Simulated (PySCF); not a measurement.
# C5H6F2: one change and its effect

System: C5H6F2.
Method of the first run: GIAO PBE0/STO-3G NMR shielding, non-relativistic, gas phase (PySCF 2.14.0).

The geometry comes from this level: PBE0-D3(BJ)/def2-SVP. Text and figures count atoms from 1; the logs count them from 0 in places.

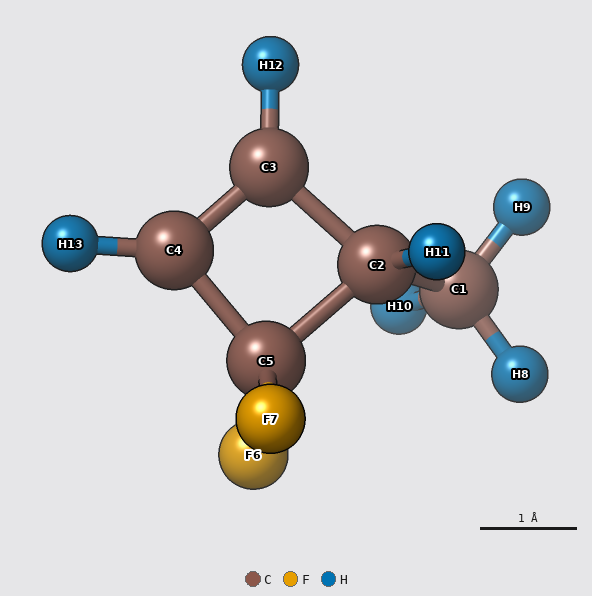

The structure as given in the input (ball-and-stick view, seen at a tilt; atoms are numbered from 1 in the order of the input). Bond lengths as drawn: C–C 1.34 to 1.56 Å, C–F 1.35 Å and C–H 1.09 to 1.10 Å.

**Input, the first run**
```
{"job": {"kind": "nmr", "xc": "PBE0", "basis": "STO-3G", "pop": true}, "charge": 0, "multiplicity": 1}
C     -1.389133    -0.236270     0.836544
C     -0.476708     0.235782    -0.275586
C      0.660540     1.183121     0.072490
C      1.647532     0.359447    -0.307948
C      0.676225    -0.717827    -0.701924
F      0.750934    -1.864563     0.010485
F      0.676086    -1.076376    -2.003146
H     -2.032929    -1.059368     0.492475
H     -2.040890     0.581957     1.178930
H     -0.807908    -0.597023     1.697786
H     -1.056141     0.561113    -1.156822
H      0.653375     2.193875     0.489315
H      2.736767     0.421177    -0.341634
```

The first line tells a small driver script what to run in PySCF; the rest is the geometry in Å.

Launched with:
```bash
OMP_NUM_THREADS=1 python <driver script> task.json out
```

Hardware: 1 CPU thread, shared host.

**Output (the first run)**
```
coarse grid: 11328 points
cycle   1  E = -388.0829527764  dE =  1.151e+00  |g| = 5.636e-01  |ddm| = 4.719e+00
cycle   2  E = -388.0916689796  dE = -8.716e-03  |g| = 5.968e-01  |ddm| = 1.499e+00
cycle   3  E = -388.1921261042  dE = -1.005e-01  |g| = 3.910e-02  |ddm| = 7.452e-01
cycle   4  E = -388.1923746681  dE = -2.486e-04  |g| = 2.918e-02  |ddm| = 8.181e-02
cycle   5  E = -388.1926183258  dE = -2.437e-04  |g| = 7.593e-03  |ddm| = 4.222e-02
cycle   6  E = -388.1926359769  dE = -1.765e-05  |g| = 1.460e-03  |ddm| = 1.096e-02
cycle   7  E = -388.1926366719  dE = -6.950e-07  |g| = 1.522e-04  |ddm| = 2.243e-03
final grid: 111480 points
cycle   8  E = -388.1532894102  dE = -8.347e-06  |g| = 3.791e-03  |ddm| = 1.301e-02
cycle   9  E = -388.1532899508  dE = -5.406e-07  |g| = 3.612e-03  |ddm| = 9.932e-03
cycle  10  E = -388.1532939028  dE = -3.952e-06  |g| = 5.996e-04  |ddm| = 4.990e-03
cycle  11  E = -388.1532940087  dE = -1.059e-07  |g| = 1.081e-04  |ddm| = 8.028e-04
cycle  12  E = -388.1532940121  dE = -3.415e-09  |g| = 2.310e-05  |ddm| = 1.544e-04
cycle  13  E = -388.1532940123  dE = -1.679e-10  |g| = 3.788e-06  |ddm| = 3.590e-05
converged SCF energy = -388.1532940123

GIAO shielding tensors (ppm)
atom      isotropic    diamagn.    paramagn.     s11        s22        s33       span
  0 C      216.122     244.236     -28.115    209.821    210.956    227.588     17.767
  1 C      189.160     247.435     -58.276    177.214    187.057    203.208     25.993
  2 C      109.754     257.578    -147.824     20.957    111.800    196.505    175.548
  3 C      118.109     261.265    -143.157     34.937    125.229    194.159    159.222
  4 C      143.335     255.594    -112.259    122.438    139.027    168.540     46.102
  5 F      410.325     454.933     -44.608    375.638    408.207    447.130     71.492
  6 F      404.788     453.591     -48.803    369.294    405.030    440.040     70.747
  7 H       31.543      29.799       1.744     26.517     28.808     39.305     12.788
  8 H       31.648      29.620       2.028     26.501     28.340     40.104     13.603
  9 H       31.748      30.849       0.899     26.813     30.167     38.263     11.450
 10 H       30.441      31.545      -1.104     25.698     29.248     36.378     10.679
 11 H       26.806      30.739      -3.933     25.073     26.576     28.769      3.696
 12 H       26.821      30.635      -3.815     25.124     25.750     29.588      4.463
```

For the second run the input was changed thus:
```diff
-"basis": "STO-3G"
+"basis": "6-31G"
```

How does the second run compare with the first run?

The total energy of the second run is 3199.7 kcal/mol lower, which measures the change of settings and not a stability. The HOMO goes from −5.08 to −8.01 eV. The LUMO goes from 2.95 to −0.23 eV. The dipole moment goes from 1.16 to 2.70 D. Of all shieldings, the largest change is that of F7, by −97.2 ppm. The number of SCF iterations is the same. The basis functions go from 41 to 75.

**Output (the second run)**
```
coarse grid: 11328 points
cycle   1  E = -393.1778298575  dE =  1.136e+00  |g| = 7.129e-01  |ddm| = 3.455e+00
cycle   2  E = -393.1032835209  dE =  7.455e-02  |g| = 1.003e+00  |ddm| = 1.493e+00
cycle   3  E = -393.2810551170  dE = -1.778e-01  |g| = 6.205e-02  |ddm| = 8.332e-01
cycle   4  E = -393.2819811240  dE = -9.260e-04  |g| = 2.154e-02  |ddm| = 9.206e-02
cycle   5  E = -393.2820836674  dE = -1.025e-04  |g| = 5.622e-03  |ddm| = 2.560e-02
cycle   6  E = -393.2820910813  dE = -7.414e-06  |g| = 1.572e-03  |ddm| = 6.433e-03
final grid: 111480 points
cycle   7  E = -393.2523281553  dE = -1.704e-05  |g| = 7.801e-03  |ddm| = 2.096e-02
cycle   8  E = -393.2523185004  dE =  9.655e-06  |g| = 1.066e-02  |ddm| = 1.769e-02
cycle   9  E = -393.2523423115  dE = -2.381e-05  |g| = 1.011e-03  |ddm| = 1.002e-02
cycle  10  E = -393.2523425452  dE = -2.336e-07  |g| = 2.401e-04  |ddm| = 1.075e-03
cycle  11  E = -393.2523425590  dE = -1.384e-08  |g| = 8.979e-05  |ddm| = 3.413e-04
cycle  12  E = -393.2523425608  dE = -1.835e-09  |g| = 1.593e-05  |ddm| = 9.428e-05
cycle  13  E = -393.2523425609  dE = -6.617e-11  |g| = 3.183e-06  |ddm| = 2.125e-05
converged SCF energy = -393.2523425609

GIAO shielding tensors (ppm)
atom      isotropic    diamagn.    paramagn.     s11        s22        s33       span
  0 C      184.380     245.733     -61.352    176.623    179.317    197.201     20.579
  1 C      147.090     247.170    -100.080    133.855    141.686    165.730     31.874
  2 C       52.212     259.067    -206.856    -57.872     44.712    169.794    227.666
  3 C       66.482     261.844    -195.363    -30.637     78.045    152.037    182.675
  4 C       80.243     244.941    -164.697     68.728     71.708    100.294     31.566
  5 F      323.012     474.913    -151.901    232.998    354.960    381.078    148.081
  6 F      307.599     472.596    -164.997    220.671    343.186    358.940    138.269
  7 H       31.166      29.175       1.992     26.908     29.079     37.512     10.604
  8 H       31.432      29.210       2.223     27.199     29.024     38.075     10.876
  9 H       31.378      29.268       2.110     27.474     30.440     36.219      8.745
 10 H       29.286      30.481      -1.195     26.041     29.251     32.568      6.527
 11 H       25.640      28.886      -3.246     24.376     25.902     26.642      2.267
 12 H       26.038      28.603      -2.565     24.664     25.736     27.714      3.050
```

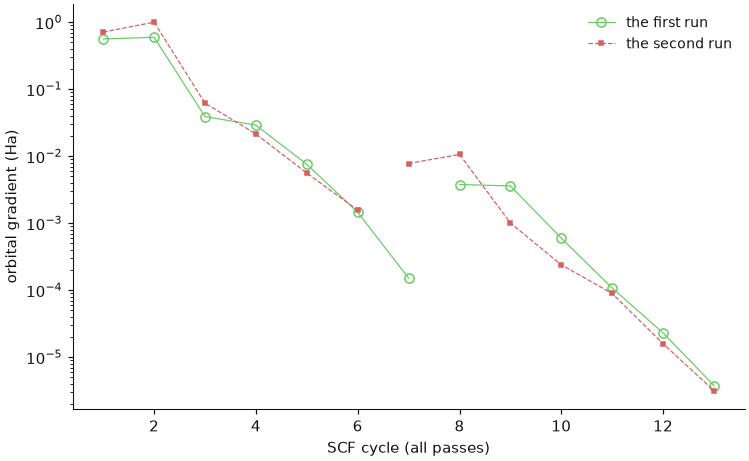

Convergence of the two runs: orbital gradient against the SCF cycle. A break in a curve parts two SCF passes (coarse and final grid). The first run takes 13 cycles in all, and the second run takes 13.

**The two runs side by side**

```tsv
quantity	the first run	the second run
outcome	converged	converged
total energy (hartree)	−388.153294	−393.252343
HOMO (eV)	−5.08	−8.01
LUMO (eV)	2.95	−0.23
dipole moment (D)	1.16	2.70
shielding of C1 (ppm)	216.1	184.4
shielding of C2 (ppm)	189.2	147.1
shielding of C3 (ppm)	109.8	52.2
shielding of C4 (ppm)	118.1	66.5
shielding of C5 (ppm)	143.3	80.2
shielding of F6 (ppm)	410.3	323.0
shielding of F7 (ppm)	404.8	307.6
SCF iterations	13	13
basis functions	41	75
wall time (shared host)	3.2 s	6.3 s
```

Hardware used for the timed runs behind this: one thread of Arm Neoverse V2. The machines were shared with other jobs.
